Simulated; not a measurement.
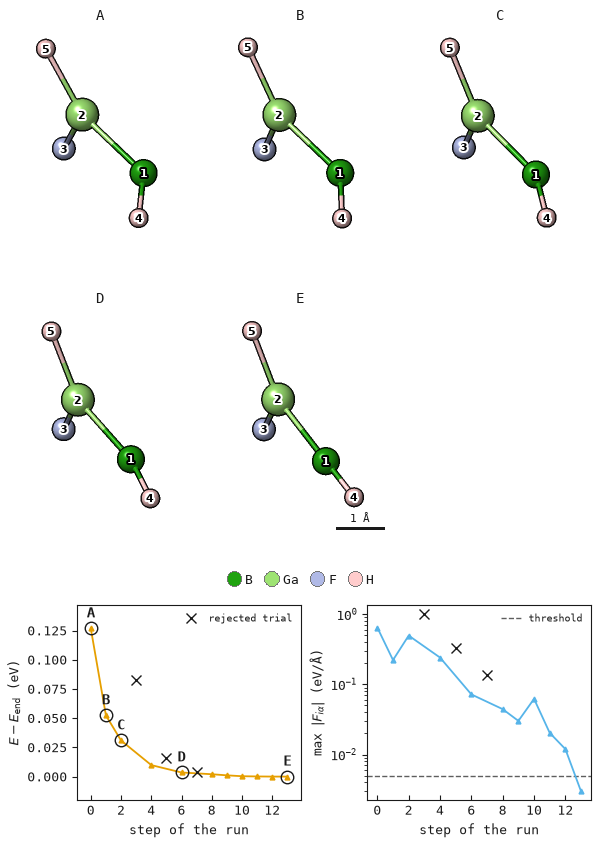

Frames of a relaxation of GaBH2F (multiplicity 2), marked on the history of the run. Style: ball-and-stick. Shown from a free direction.

Theory: UKS PBE0-D4/def2-TZVP. (force threshold 0.005 eV/Å; at most 200 steps)

What happens along the run?

Answer. The energy falls by 0.127 eV in 10 accepted moves (13 points after the start). The largest force component goes from 0.65 to 0.003 eV/Å. The line search rejected the trial steps at points 3, 5, 7 of the run, counted from 0. B1 moves most after the best rigid fit: 0.39 Å. Largest moves by element: B 0.39 Å, H 0.34 Å, F 0.16 Å, Ga 0.14 Å. Near-neighbour distances that change, for instance: B1–Ga2 2.032 → 2.005 Å, B1–H4 1.161 → 1.184 Å, Ga2–H5 1.575 → 1.553 Å. Among the angles between lasting bonds that change: Ga2–B1–H4 135.8° → 179.4°, B1–Ga2–H5 143.4° → 131.6°, F3–Ga2–H5 107.0° → 115.4°. From step 0 to 1: H4 moves most (0.08 Å), energy −0.074 eV. From step 1 to 2: H4 moves most (0.12 Å), energy −0.021 eV. From step 2 to 6: B1 moves most (0.12 Å), energy −0.027 eV. From step 6 to 13: B1 moves most (0.12 Å), energy −0.004 eV.

```
step  E − E(0), eV  largest force component, eV/Å      note
   0        0.0000                         0.6460          
   1       -0.0744                         0.2225          
   2       -0.0959                         0.4969          
   3       -0.0439                         1.0211  rejected
   4       -0.1170                         0.2414          
   5       -0.1106                         0.3295  rejected
   6       -0.1233                         0.0720          
   7       -0.1229                         0.1342  rejected
   8       -0.1248                         0.0443          
   9       -0.1257                         0.0302          
  10       -0.1265                         0.0622          
  11       -0.1267                         0.0203          
  12       -0.1268                         0.0119          
  13       -0.1268                         0.0030
```

A run of the PBE0-D4/def2-TZVP relaxation behind this (5 atoms in its input) took 56 s (wall time) on 2 threads of Arm Neoverse V1. Launch command: `dft run in.yaml --threads 2 --pin off --events-out ev --progress --plain --max-ram 4352MiB`. The host was shared with other jobs. The program was a development build.
